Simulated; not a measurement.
Run report: CH$_{3}$ClGeO, single-point calculation

System: CH$_{3}$ClGeO.
Method: MP2/def2-SVP, RHF.

The geometry was optimised with PBE0/def2-SVP.

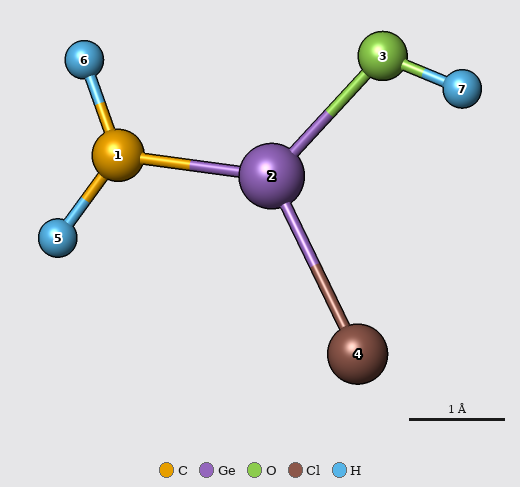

Fig. 1: The structure as given in the input (ball-and-stick view, seen at a tilt; atoms are numbered from 1 in the order of the input). Sticks mark near contacts. Bond lengths as drawn: Cl–Ge 2.14 Å, C–Ge 1.75 Å, C–H 1.09 Å, Ge–O 1.75 Å and H–O 0.96 Å.

### The input
```yaml
crystal:
  periodic: [false, false, false]
  atoms:
    - {symbol: C, position_ang: [0.350040, 1.168583, 0.103046]}
    - {symbol: Ge, position_ang: [-0.065908, -0.531809, -0.005408]}
    - {symbol: O, position_ang: [0.921254, -1.881438, 0.523727]}
    - {symbol: Cl, position_ang: [-1.875552, -1.331155, -0.827961]}
    - {symbol: H, position_ang: [-0.354905, 1.916572, -0.257840]}
    - {symbol: H, position_ang: [1.304440, 1.460857, 0.541763]}
    - {symbol: H, position_ang: [0.507632, -2.734908, 0.347673]}
basis:
  gaussian: {orbitals: def2-SVP}
correlation: {method: mp2, frozen_orbitals: {C: 1, Cl: 5, Ge: 9, H: 0, O: 1}}
```

Hardware: 1 thread of Arm Neoverse V2, 24 GiB of memory available, shared host.

Launch command:
```bash
dft run job.yaml --threads 1 --pin off --max-ram 3480MiB --events-out events.jsonl --progress --plain --runs-dir runs
```

### What the program printed
```
Functional definition: HF
  name "HF"
  exchange = exact_x
  correlation = 0
904 factors; integrals over basis functions are off by at most 1.2e-3 eV
mean field evaluation 1: about -72074.9439 eV, gradient 4.0e1 eV
mean field evaluation 2: about -72074.9787 eV, gradient 4.0e1 eV
mean field evaluation 4: about -72078.5719 eV, gradient 3.1e0 eV
mean field evaluation 8: about -72078.6228 eV, gradient 1.8e-1 eV
mean field -72078.62323010 eV, -2648.8405470608 hartree, gradient 7.3e-6 eV, S^2 0.000000; 0 other end points of the search recorded, 0 dependent functions left out
16 core orbitals not correlated: weight in the atoms' cores, before any rotation towards them, 1.000 or more for the frozen orbitals, at most 0.000 for the correlated occupied ones
reference -72078.62323010 eV, -2648.8405470608 hartree; 17, 17 occupied and 60, 60 virtual orbitals, 904 factors
second order -18.58287214 eV of doubles, -0.00000000 eV of singles
Total energy: -72097.20610225 eV, -2649.5234550162 hartree
```

### Summary

```tsv
quantity	value
outcome	converged
total energy	−2649.523455 hartree
SCF energy	−2648.840547 hartree
MP2 energy	−2649.523455 hartree
correlation energy	−0.682908 hartree
basis functions	93
SCF solution under orbital rotations	stable
wall time	1.4 s
peak memory	0.16 GiB
```
